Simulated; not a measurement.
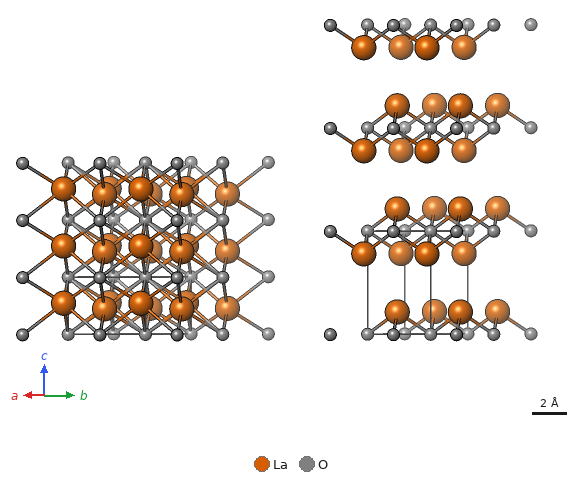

Two geometries of crystalline La₂O (a generated structure, set up in P-3m1) (coarse preliminary run), drawn at one scale. One is the start of a relaxation, the other its converged end. A ball-and-stick model of the cell of the calculation, repeated 2 × 2 × 3 with one cell outlined, seen from a free direction.

These are results of DFT PBE, scalar-relativistic, plane waves, PAW, not measurements. Set-up: plane-wave cutoff 420 eV; k-point mesh 6 × 6 × 6; occupations gaussian; smearing width 0.1 eV; no spin polarisation; cell and atoms relaxed; force threshold 0.04 eV/Å; at most 70 steps.

> Which of the two is the end point?

The right one is the relaxed one. After 28 accepted moves (33 points after the start) the energy has fallen by 1854 meV per atom. The largest force component goes from 1.5 to 0.0033 eV/Å. Pressure: 4.76 GPa at the start and 0.09 GPa at the end. The line search rejected the trial steps at points 13, 18 of the run, counted from 0. At 3 points the geometry stayed and the basis and grid were re-selected for the new cell (energy shift of 128 meV per atom at most each time). The largest moves relative to the cell, 1.44 Å, are those of La atoms. O stays in place. Cell: a = b 4.671 → 3.815 Å (−18.3 %), c 3.437 → 6.198 Å (+80.3 %). Volume +20.3 %. Near-neighbour distances that change, for instance: La–La 3.437 → 6.198 Å, La–O 3.293 → 5.326 Å, La–La 2.718 → 4.136 Å, La–La 4.104 → 3.482 Å. Bond angles that change, for instance: O–La–O 97.4° → 95.2°, La–O–La 97.4° → 95.2°, La–O–La 82.6° → 84.8°. The space group stays P-3m1 (No. 164). Cost: 92 s on 1 thread of Intel(R) Xeon(R) Platinum 8488C (Sapphire Rapids), on a shared host, peak memory 0.45 GiB.
